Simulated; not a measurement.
# CsBi2H4: one candidate structure, part 3 of 4

Where does CsBi2H4 go from the start given, K2PdBr4 type (P4/mmm, No. 123)?

DFT PBE, scalar-relativistic, plane waves, PAW. The steps go on from the part before.

## Step 4: The relaxation

input.yaml

```yaml
crystal:
  lattice:
    - [6.5806233718, 0.0, 0.0]
    - [0.0, 6.5806233718, 0.0]
    - [0.0, 0.0, 3.2177241156]
  atoms:
    - { symbol: Cs, position: [0.0, 0.0, 0.0] }
    - { symbol: Bi, position: [0.5, 0.0, 0.5] }
    - { symbol: Bi, position: [0.0, 0.5, 0.5] }
    - { symbol: H, position: [0.2853872415, 0.2853872415, 0.0] }
    - { symbol: H, position: [0.7146127585, 0.2853872415, 0.0] }
    - { symbol: H, position: [0.7146127585, 0.7146127585, 0.0] }
    - { symbol: H, position: [0.2853872415, 0.7146127585, 0.0] }
basis:
  ecutwfc: 420
kpoints:
  mp_grid: { grid: [6, 6, 12] }
hamiltonian:
  xc: pbe
scf:
  occupations: { method: gaussian, width: 0.1 }
output:
  forces: true
  stress: true
  eigenvalues: true
relax:
  adjacent_minimum: "off"
  f_tol: 0.01
  max_steps: 80
  cell: { stress_tol: 0.05 }
```

The run is started by

```
$ dft run input.yaml --threads 1 --pin off --max-ram 2560MiB --backend cpu --events-out ev --progress --plain --runs-dir out
```

Output:

```text
Warning: RAYON_NUM_THREADS=1 ignored (pool sized by the plan → 1); use --threads N
Engine: dft, aarch64-unknown-linux-gnu
Pseudopotentials: kind: paw
Pseudopotential: Cs, paw, valence charge 9, recommended cutoff 420 eV (normal), Cs.paw
Pseudopotential: Bi, paw, valence charge 15, recommended cutoff 420 eV (normal), Bi.paw
Pseudopotential: H, paw, valence charge 1, recommended cutoff 420 eV (normal), H.paw
Functional definition: PBE
  parameter kappa = 0.804
  parameter beta = 0.06672455060314922
  exchange = pbe_x(kappa = kappa, mu = beta*pi^2/3)
  correlation = pbe_c(beta = beta)
Crystal: 7 atoms, lattice volume = 139.342 Å³
Basis set: ecut = 420 eV, 2743 PW (Γ), exchange–correlation on 90×90×48 points (8 copies of the dense FFT grid, shifted against one another)
Bands: 29, of which v1, the nominal top of the filled ones, is band 22 counted from 1 (21 counted from 0)
Symmetry: 16 space group operations
Space group: P4/mmm (ITA 123), of the structure as read, at distance tolerance 5.2e-5 Å
k-points: 70 of 432
Non-local potential: Cs, projectors of the file, l = 0: 3, l = 1: 2, l = 2: 2, l = 3: 2
Non-local potential: Bi, projectors of the file, l = 0: 2, l = 1: 2, l = 2: 2, l = 3: 2
Non-local potential: H, projectors of the file, l = 0: 2, l = 1: 1
PAW form: soft (Blöchl's): semilocal exchange-correlation on the pseudo side does not see the compensation charge
PAW one-centre angular grid: Cs, 194 points (default); XC on 64 Gauss nodes
PAW one-centre angular grid: Bi, 590 points (default); XC on 64 Gauss nodes
PAW one-centre angular grid: H, 110 points (default); XC on 64 Gauss nodes
Initial density: superposition of atomic densities (neutral atoms: chi_scale 0, normalization atom), corrected by the library's trained network
Initial wavefunctions: pseudopotential atomic-orbital guess
Functional: x = pbe(κ = 0.804, μ = 0.2195149727645171), c = pbe(β = 0.06672455060314922)
SCF iter   1: F=—  HF=-30521.164420 eV  |F-HF|=—  |Δ(HF+E_count)|=         —  Δρ=4.56e-3  dr2=8.94e-2  ethr=1.77e-3  ⟨swp⟩=10.0  Hψ=11050  notcnv=0
preconditioner: auto → LDOS  [metal: Δε(μ)=0.001 eV  Ē_g=8.803 eV  σ=0.100 eV  W_gap=0.00  n_scr=30 (ndim 8)  ℏωp=14.4 eV  f_vac=0.050  D(μ)=3.78/eV (n_scr^D=30)  β→1.0]
SCF iter   2: F=—  HF=-30521.142485 eV  |F-HF|=—  |Δ(HF+E_count)|=   2.19e-2  Δρ=1.80e-3  dr2=5.38e-3  ethr=2.08e-4  ⟨swp⟩=2.0  Hψ=3109  notcnv=0  defer=108
SCF iter   3: F=—  HF=-30521.142712 eV  |F-HF|=—  |Δ(HF+E_count)|=   2.27e-4  Δρ=4.38e-4  dr2=9.12e-4  ethr=1.25e-5  ⟨swp⟩=2.0  Hψ=2615  notcnv=0  defer=108
SCF iter   4: F=—  HF=-30521.142519 eV  |F-HF|=—  |Δ(HF+E_count)|=   1.93e-4  Δρ=1.85e-4  dr2=3.98e-5  ethr=2.12e-6  ⟨swp⟩=2.4  Hψ=3332  notcnv=0  defer=108
SCF iter   5: F=—  HF=-30521.142526 eV  |F-HF|=—  |Δ(HF+E_count)|=   7.00e-6  Δρ=7.30e-5  dr2=1.11e-5  ethr=9.25e-8  ⟨swp⟩=2.0  Hψ=3382  notcnv=0  defer=108
SCF iter   6: F=—  HF=-30521.142523 eV  |F-HF|=—  |Δ(HF+E_count)|=   2.76e-6  Δρ=2.22e-5  dr2=1.07e-6  ethr=2.58e-8  ⟨swp⟩=2.8  Hψ=3404  notcnv=0  defer=108
SCF iter   7: F=-30521.142523 eV  HF=-30521.142523 eV  |F-HF|=1.47e-8  |Δ(HF+E_count)|=   2.73e-7  Δρ=3.30e-6  dr2=2.32e-8  ethr=2.33e-10  ⟨swp⟩=9.8  Hψ=12219  notcnv=0
SCF 1 converged in 7 iterations: F = -30521.142523 eV  dr2 = 2.32e-8
relax step   1: F+E_penalty+E_count = -30521.14252315 eV  Δ(F+E_penalty+E_count) = +0.000e0 eV  max|allowed force component| = 1.529e-3 eV/Å  Δτ_max = 0.0000 Å  P = +0.184 GPa  Ω = 139.342 Å³  (7 SCF iters, dr2 threshold 1.00e-7 eV, accepted)
Crystal: 7 atoms, lattice volume = 140.139 Å³
Basis set: ecut = 420 eV, 2751 PW (Γ), exchange–correlation on 90×90×48 points (8 copies of the dense FFT grid, shifted against one another)
Initial density: handed on by an earlier stage of this run
Initial wavefunctions: those handed on with the density
iter 1 solved again at ethr=4.01e-6 eV; its pass at ethr=3.10e-3 eV (dr2=1.73e-3 eV) is discarded
SCF iter   1: F=—  HF=-30521.149299 eV  |F-HF|=—  |Δ(HF+E_count)|=         —  Δρ=8.13e-4  dr2=1.99e-3  ethr=4.01e-6  ⟨swp⟩=2.7  Hψ=13008  notcnv=0
preconditioner: auto → LDOS  [metal: Δε(μ)=0.010 eV  Ē_g=8.719 eV  σ=0.100 eV  W_gap=0.06  n_scr=30 (ndim 8)  ℏωp=14.4 eV  f_vac=0.051  D(μ)=3.59/eV (n_scr^D=30)  β→1.0]
SCF iter   2: F=—  HF=-30521.148742 eV  |F-HF|=—  |Δ(HF+E_count)|=   5.57e-4  Δρ=2.84e-4  dr2=8.14e-5  ethr=4.01e-6  ⟨swp⟩=2.0  Hψ=2845  notcnv=0
SCF iter   3: F=—  HF=-30521.148724 eV  |F-HF|=—  |Δ(HF+E_count)|=   1.80e-5  Δρ=6.22e-5  dr2=8.12e-6  ethr=1.89e-7  ⟨swp⟩=2.2  Hψ=3415  notcnv=0
SCF iter   4: F=—  HF=-30521.148724 eV  |F-HF|=—  |Δ(HF+E_count)|=   4.84e-8  Δρ=2.37e-5  dr2=9.54e-7  ethr=1.89e-8  ⟨swp⟩=2.0  Hψ=3538  notcnv=0
SCF iter   5: F=-30521.148724 eV  HF=-30521.148724 eV  |F-HF|=5.11e-8  |Δ(HF+E_count)|=   1.77e-7  Δρ=7.12e-6  dr2=8.99e-8  ethr=1.63e-9  ⟨swp⟩=6.9  Hψ=9720  notcnv=0
SCF 2 converged in 5 iterations: F = -30521.148724 eV  dr2 = 8.99e-8
relax step   2: F+E_penalty+E_count = -30521.14872405 eV  Δ(F+E_penalty+E_count) = -6.201e-3 eV  max|allowed force component| = 2.631e-2 eV/Å  Δτ_max = 0.0008 Å  P = -0.347 GPa  Ω = 140.139 Å³  energy of the carried Pulay correction = -3.206e-4 eV  (5 SCF iters, dr2 threshold 7.00e-7 eV, accepted)
Crystal: 7 atoms, lattice volume = 139.025 Å³
Basis set: ecut = 420 eV, 2735 PW (Γ), exchange–correlation on 90×90×48 points (8 copies of the dense FFT grid, shifted against one another)
iter 1 solved again at ethr=5.52e-7 eV; its pass at ethr=3.10e-3 eV (dr2=2.37e-4 eV) is discarded
SCF iter   1: F=—  HF=-30521.153418 eV  |F-HF|=—  |Δ(HF+E_count)|=         —  Δρ=3.81e-4  dr2=3.44e-4  ethr=5.52e-7  ⟨swp⟩=3.0  Hψ=12521  notcnv=0
preconditioner: auto → LDOS  [metal: Δε(μ)=0.017 eV  Ē_g=8.754 eV  σ=0.100 eV  W_gap=0.09  n_scr=30 (ndim 8)  ℏωp=14.4 eV  f_vac=0.050  D(μ)=3.68/eV (n_scr^D=30)  β→1.0]
SCF iter   2: F=—  HF=-30521.153316 eV  |F-HF|=—  |Δ(HF+E_count)|=   1.02e-4  Δρ=1.34e-4  dr2=1.98e-5  ethr=5.52e-7  ⟨swp⟩=2.0  Hψ=2837  notcnv=0
SCF iter   3: F=—  HF=-30521.153318 eV  |F-HF|=—  |Δ(HF+E_count)|=   2.48e-6  Δρ=4.80e-5  dr2=4.84e-6  ethr=4.60e-8  ⟨swp⟩=2.0  Hψ=3543  notcnv=0
SCF iter   4: F=-30521.153317 eV  HF=-30521.153317 eV  |F-HF|=2.26e-7  |Δ(HF+E_count)|=   9.41e-7  Δρ=1.54e-5  dr2=3.95e-7  ethr=1.63e-9  ⟨swp⟩=5.4  Hψ=10600  notcnv=0
SCF 3 converged in 4 iterations: F = -30521.153317 eV  dr2 = 3.95e-7
relax step   3: F+E_penalty+E_count = -30521.15331721 eV  Δ(F+E_penalty+E_count) = -4.593e-3 eV  max|allowed force component| = 2.870e-3 eV/Å  Δτ_max = 0.0133 Å  P = -0.098 GPa  Ω = 139.025 Å³  energy of the carried Pulay correction = +1.124e-4 eV  (4 SCF iters, dr2 threshold 7.00e-7 eV, accepted)
Crystal: 7 atoms, lattice volume = 138.530 Å³
iter 1 solved again at ethr=1.56e-7 eV; its pass at ethr=3.10e-3 eV (dr2=6.71e-5 eV) is discarded
SCF iter   1: F=—  HF=-30521.153721 eV  |F-HF|=—  |Δ(HF+E_count)|=         —  Δρ=1.65e-4  dr2=7.78e-5  ethr=1.56e-7  ⟨swp⟩=3.0  Hψ=10906  notcnv=0
preconditioner: auto → LDOS  [metal: Δε(μ)=0.016 eV  Ē_g=8.765 eV  σ=0.100 eV  W_gap=0.09  n_scr=30 (ndim 8)  ℏωp=14.5 eV  f_vac=0.050  D(μ)=3.64/eV (n_scr^D=30)  β→1.0]
SCF iter   2: F=—  HF=-30521.153686 eV  |F-HF|=—  |Δ(HF+E_count)|=   3.46e-5  Δρ=5.26e-5  dr2=4.00e-6  ethr=1.56e-7  ⟨swp⟩=2.0  Hψ=2429  notcnv=0
SCF iter   3: F=—  HF=-30521.153703 eV  |F-HF|=—  |Δ(HF+E_count)|=   1.72e-5  Δρ=2.28e-5  dr2=1.25e-6  ethr=9.30e-9  ⟨swp⟩=2.0  Hψ=3544  notcnv=0
SCF iter   4: F=—  HF=-30521.153703 eV  |F-HF|=—  |Δ(HF+E_count)|=   3.49e-7  Δρ=6.55e-6  dr2=4.68e-8  ethr=2.90e-9  ⟨swp⟩=2.0  Hψ=3540  notcnv=0
SCF iter   5: F=-30521.153703 eV  HF=-30521.153703 eV  |F-HF|=1.46e-9  |Δ(HF+E_count)|=   6.39e-9  Δρ=1.33e-6  dr2=2.54e-9  ethr=8.08e-11  ⟨swp⟩=5.1  Hψ=7328  notcnv=0
SCF 4 converged in 5 iterations: F = -30521.153703 eV  dr2 = 2.54e-9
relax step   4: F+E_penalty+E_count = -30521.15370276 eV  Δ(F+E_penalty+E_count) = -3.855e-4 eV  max|allowed force component| = 7.184e-4 eV/Å  Δτ_max = 0.0031 Å  P = -0.006 GPa  Ω = 138.530 Å³  energy of the carried Pulay correction = +3.046e-4 eV  (5 SCF iters, dr2 threshold 3.47e-8 eV, accepted)
Initial wavefunctions: pseudopotential atomic-orbital guess (no wavefunctions were taken with the density)
iter 1 solved again at ethr=6.84e-7 eV; its pass at ethr=3.10e-3 eV (dr2=2.94e-4 eV) is discarded
SCF iter   1: F=—  HF=-30521.153290 eV  |F-HF|=—  |Δ(HF+E_count)|=         —  Δρ=7.78e-5  dr2=2.86e-7  ethr=6.84e-7  ⟨swp⟩=3.2  Hψ=16177  notcnv=0
eigensolver tolerance schedule: the retry pair's looser diagonalisation over-reported the residual by 1028.09 of it (diagonalisation noise at 0.29 of the residual, at the tolerance the schedule requests for it); recorded, not acted on — ethr = c·dr2/N_el stays at c = 1.0e-1
preconditioner: auto → LDOS  [metal: Δε(μ)=0.014 eV  Ē_g=8.764 eV  σ=0.100 eV  W_gap=0.08  n_scr=30 (ndim 8)  ℏωp=14.5 eV  f_vac=0.049  D(μ)=3.64/eV (n_scr^D=30)  β→1.0]
SCF iter   2: F=—  HF=-30521.153470 eV  |F-HF|=—  |Δ(HF+E_count)|=   1.80e-4  Δρ=2.10e-6  dr2=4.57e-9  ethr=6.65e-10  ⟨swp⟩=2.9  Hψ=4439  notcnv=0
SCF iter   3: F=—  HF=-30521.153470 eV  |F-HF|=—  |Δ(HF+E_count)|=   5.82e-9  Δρ=5.71e-7  dr2=4.93e-10  ethr=1.06e-11  ⟨swp⟩=2.0  Hψ=3549  notcnv=0
SCF iter   4: F=—  HF=-30521.153470 eV  |F-HF|=—  |Δ(HF+E_count)|=  2.04e-10  Δρ=2.80e-7  dr2=9.36e-11  ethr=1.00e-12  ⟨swp⟩=7.2  Hψ=10464  notcnv=0
SCF iter   5: F=-30521.153470 eV  HF=-30521.153470 eV  |F-HF|=4.00e-11  |Δ(HF+E_count)|=  1.16e-10  Δρ=9.88e-8  dr2=1.53e-11  ethr=1.00e-12  ⟨swp⟩=4.8  Hψ=6987  notcnv=0
SCF 5 converged in 5 iterations: F = -30521.153470 eV  dr2 = 1.53e-11
relax step   5: F+E_penalty+E_count = -30521.15346954 eV  Δ(F+E_penalty+E_count) = +2.332e-4 eV  max|allowed force component| = 7.028e-4 eV/Å  Δτ_max = 0.0000 Å  P = -0.007 GPa  Ω = 138.530 Å³  stress off target by 2.07e-2 GPa  SCF on the basis re-selected at this cell (its energy is not comparable with the rows above)  (5 SCF iters)
basis re-selected at this cell: Δ(F+E_penalty+E_count) = +2.332e-4 eV, ΔP = -0.001 GPa vs the last step (what re-selecting the basis moved, of the pressure what is left beyond the Pulay correction that the steps carried, after the strain that the cell walked since its last selection, with what the two solves' SCF thresholds leave and, on support functions, any second-order correction that the steps lacked; it is no measure of the basis error at this ecutwfc). This SCF's stress stands 2.07e-2 GPa from its target on what of the cell is left free (relax.cell.stress_tol is 5.00e-2 GPa) and its largest allowed force component is 7.03e-4 eV/Å (relax.f_tol is 1.00e-2 eV/Å): within both
SCF converged after 5 iterations
Free energy (F): -30521.153470 eV
Harris-Foulkes:  -30521.153470 eV  (|F-HF|=4.00e-11)
Internal energy: -30521.135295 eV  (E = F + TS)
E sigma→0 (E₀):  -30521.144382 eV
Entropy (-TS):   -0.018174 eV (-2.596 meV/atom)
Fermi energy:    6.583210 eV
--- Per-component energies (eV) ---
  E_band       = -337.573334
  E_kinetic    = 794.245373
  E_local      = -3862.966849  (includes V_loc(G=0)·N_el)
  E_nonlocal   = 1156.001605
  E_hartree    = 1313.753383
  E_xc         = -509.751671
  E_vxc        = -457.406600  (∫ρ·V_xc dr)
  E_paw        = -26394.466661  (= ΣΔE_a)
  E_vpaw       = -594.949168  (= ΣTr[D̂ρ^β])
  E_aug_tail   = -0.004630  (compensation charges beyond the density's cutoff)
  E_ewald      = -3017.945845
  E_smearing   = -0.018174  (= −TS)
  E_closure    = -0.000000  (closes the sum)
  Σ components = -30521.153470   (vs F -30521.153470, Δ=0.00e0)
--- Forces (eV/Å), atoms counted from 1 ---
  atom   1  Cs     0.00000000    -0.00000000     0.00000000
  atom   2  Bi     0.00000000     0.00000000     0.00000000
  atom   3  Bi    -0.00000000     0.00000000     0.00000000
  atom   4  H      0.00070275     0.00070275     0.00000000
  atom   5  H     -0.00070275     0.00070275     0.00000000
  atom   6  H     -0.00070275    -0.00070275     0.00000000
  atom   7  H      0.00070275    -0.00070275     0.00000000
  max |Σ_I F_I| component: 4.34e-19 eV/Å
--- Stress (GPa, compression-positive) ---
       -0.020613       0.000000       0.000000
        0.000000      -0.020613       0.000000
        0.000000       0.000000       0.020715
  P = ⅓ Tr σ = -0.0068 GPa (-0.068 kbar)
--- Band table (eV; the first three rows and the last of 70) ---
  k-point 0: bands = ["-16.6250", "-16.6223", "-16.4563", "-16.4424", "-16.4392", "-16.4355", "-16.4355", "-16.4305", "-16.3551", "-16.3551", "-15.1003", "-5.1043", "-4.7207", "-2.5508", "-2.5508", "0.0307", "3.0896", "3.0896", "4.5458", "4.8598", "6.3356", "6.3356", "9.9732", "10.2930", "10.2930", "11.0375", "11.0556", "11.4733", "12.1238"]
  k-point 1: bands = ["-16.6082", "-16.6055", "-16.4529", "-16.4416", "-16.4415", "-16.4415", "-16.4369", "-16.4299", "-16.3614", "-16.3614", "-15.0612", "-5.0222", "-4.6351", "-2.4953", "-2.4953", "-0.3115", "3.1726", "3.1726", "4.6005", "4.8233", "6.3839", "6.3839", "9.9305", "10.0747", "10.0747", "10.2656", "10.5949", "11.4177", "12.4021"]
  k-point 2: bands = ["-16.5647", "-16.5615", "-16.4578", "-16.4578", "-16.4416", "-16.4396", "-16.4285", "-16.4283", "-16.3785", "-16.3785", "-14.9511", "-4.7846", "-4.3826", "-2.3379", "-2.3379", "-1.1225", "3.4156", "3.4156", "4.6186", "4.7574", "6.4976", "6.4976", "8.3288", "8.6479", "9.4586", "9.4586", "11.4406", "12.2135", "12.6656"]
  k-point 69: bands = ["-16.5260", "-16.5222", "-16.4665", "-16.4665", "-16.4576", "-16.4453", "-16.4267", "-16.4267", "-16.3112", "-16.3112", "-14.4197", "-3.8366", "-2.9883", "-2.9883", "-1.7541", "-1.7541", "3.0176", "3.0176", "4.0501", "5.3752", "6.0010", "6.4720", "7.2086", "7.2086", "7.5171", "8.3030", "9.6433", "9.6433", "10.9322"]
--- Relaxed structure (4 steps of the walk, 4 accepted, 1 SCFs on fresh bases) ---
  F+E_penalty+E_count = -30521.15346954 eV   max|allowed force component| = 7.028e-4 eV/Å   (the final SCF, on the basis selected at the relaxed cell)
  cell:  # Å, volume = 138.5300 Å³
    - [6.5156650744445095, 5.5004186651718e-34, 0.0]
    - [4.889261035708266e-34, 6.5156650744445095, 0.0]
    - [0.0, 0.0, 3.263069843818891]
  atoms:
    - { symbol: Cs, position: [-2.824401566049588e-20, 8.002471103807124e-20, 0.0] }
    - { symbol: Bi, position: [0.5, 8.002471103807133e-20, 0.5] }
    - { symbol: Bi, position: [-2.824401566049584e-20, 0.5, 0.5] }
    - { symbol: H, position: [0.28706906177496544, 0.28706906177496544, 0.0] }
    - { symbol: H, position: [0.7129309382250344, 0.28706906177496544, 0.0] }
    - { symbol: H, position: [0.7129309382250344, 0.7129309382250344, 0.0] }
    - { symbol: H, position: [0.28706906177496544, 0.7129309382250344, 0.0] }
```

Wall time 83 s (1 thread of Arm Neoverse V2, shared host); peak memory 0.54 GiB.

Step by step:

| step | E - E(step 1) (eV/cell) | largest force component (eV/Å) | pressure (GPa) | volume (Å³) |
| --- | --- | --- | --- | --- |
| 1 | 0.0000 | 0.0015 | 0.18 | 139.34 |
| 2 | -0.0062 | 0.0263 | -0.35 | 140.14 |
| 3 | -0.0108 | 0.0029 | -0.10 | 139.03 |
| 4 | -0.0112 | 0.0007 | -0.01 | 138.53 |
| 5 | -0.0109 | 0.0007 | -0.01 | 138.53 |

Step 1 is the start. Step 5 repeats the geometry before it on a plane-wave basis chosen anew for that cell, so its energy need not be comparable with the rows above.

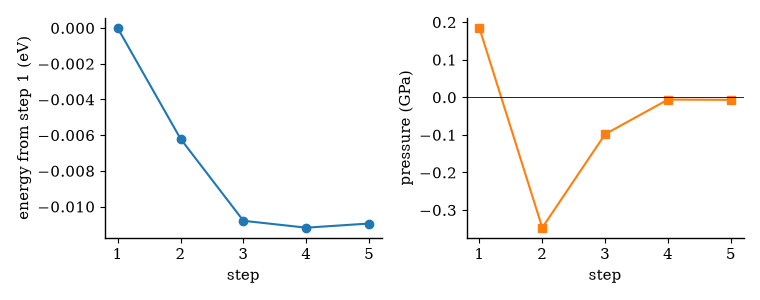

Energy and pressure along the relaxation.

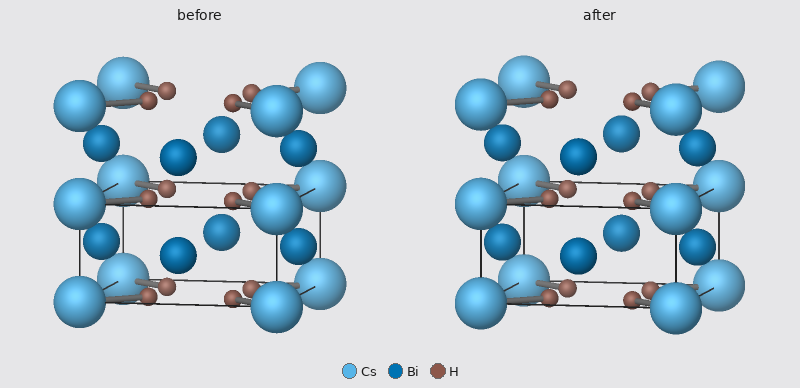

Before and after, at one scale. The change is too small to see at this scale.

|  | before | after | change |
| --- | --- | --- | --- |
| a (Å) | 6.581 | 6.516 | -1.0 % |
| b (Å) | 6.581 | 6.516 | -1.0 % |
| c (Å) | 3.218 | 3.263 | +1.4 % |
| volume (Å³/atom) | 19.91 | 19.79 | -0.6 % |
| shortest distance (Å) | 2.656 | 2.645 | -0.4 % |
| space group (0.01 Å) | P4/mmm | P4/mmm | same |

The run keeps the 16 symmetry operations of the start, so it could not have lowered the symmetry.

(Continued in part 4 of 4.)
